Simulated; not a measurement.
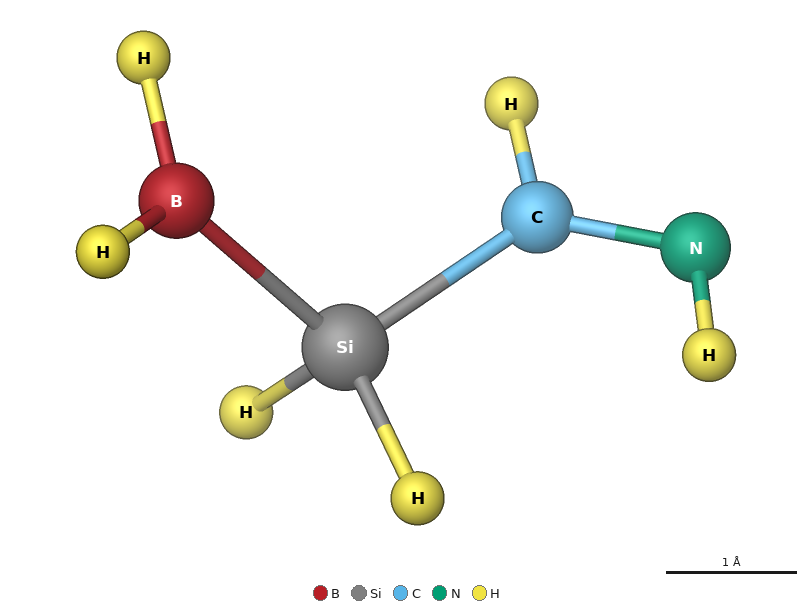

Starting geometry of the run.

Input file:

```yaml
crystal:
  periodic: [false, false, false]
  atoms:
    - {symbol: B, position_ang: [-1.240350, 1.224832, -0.841288]}
    - {symbol: Si, position_ang: [-0.446936, -0.500172, -0.192687]}
    - {symbol: C, position_ang: [1.359044, -0.298150, 0.353095]}
    - {symbol: N, position_ang: [1.830037, -0.576812, 1.497278]}
    - {symbol: H, position_ang: [-0.582547, 1.963541, -1.513839]}
    - {symbol: H, position_ang: [-2.369096, 1.541623, -0.610661]}
    - {symbol: H, position_ang: [-0.483645, -1.417823, -1.373941]}
    - {symbol: H, position_ang: [-1.162790, -1.149699, 0.941588]}
    - {symbol: H, position_ang: [2.073783, 0.110732, -0.372981]}
    - {symbol: H, position_ang: [1.105602, -0.949373, 2.116435]}
basis:
  gaussian: {orbitals: def2-SVP}
hamiltonian: {xc: {name: BLYP}, dispersion: d3bjatm}
md: {timestep: 2 fs, n_steps: 30, ensemble: nvt_nose_hoover, temperature: 500, initial_velocities: maxwell_boltzmann, seed: 874}
```

It was started with:

```sh
dft run in.yaml --threads 2 --pin off --events-out ev --progress --plain --max-ram 4352MiB
```

What the program printed (its end):

```
mean field -11169.56196365 eV, -410.4738311631 hartree, gradient 2.9e-5 eV, S^2 0.000000; 1 other end points of the search recorded, 0 dependent functions left out
the calculation of the forces begins
reference -11169.56231323 eV, -410.4738440099 hartree; 19, 19 occupied and 71, 71 virtual orbitals, 1028 factors
md step    30: t =    60.00 fs  T =   301.0 K  F+E_penalty+E_count = -11169.97863096 eV  E_kin = 0.311310 eV  conserved = -11169.71455661 eV  (31 SCF iters, 5 dispersion substeps)
Total energy: -11169.97898054 eV, -410.4891562511 hartree
Atom 0 at    -1.044460     1.271793    -0.810730 Å, force    -0.467150    -0.899113     0.397979 eV/Å
Atom 1 at    -0.553743    -0.603492    -0.219295 Å, force     0.878351     0.178099    -1.003720 eV/Å
Atom 2 at     1.300550    -0.184516     0.425932 Å, force    -1.582510     0.146639    -1.847885 eV/Å
Atom 3 at     1.900608    -0.501462     1.479112 Å, force     0.719062    -0.400664     1.913481 eV/Å
Atom 4 at    -0.739743     1.665763    -1.894311 Å, force     0.305362     0.146974    -0.331431 eV/Å
Atom 5 at    -1.598943     1.997379    -0.056434 Å, force    -0.266817     0.538951     0.358339 eV/Å
Atom 6 at    -0.256883    -1.426319    -1.461251 Å, force     0.031141     0.071684     0.115283 eV/Å
Atom 7 at    -1.360213    -1.555232     0.600968 Å, force    -0.086639     0.290893     0.482905 eV/Å
Atom 8 at     1.832742     0.380620    -0.398664 Å, force     0.158291    -0.305316     0.529946 eV/Å
Atom 9 at     1.295784    -0.989192     2.194478 Å, force     0.310910     0.231852    -0.614898 eV/Å
Dipole moment:    -0.277511    -0.009756     0.033513 e Å
```

Self-consistency was reached.

Timing: the run behind this (10 atoms in its input) took 36 s of wall time on 2 threads of Arm Neoverse V2. The host was shared with other jobs. The program was a development build.
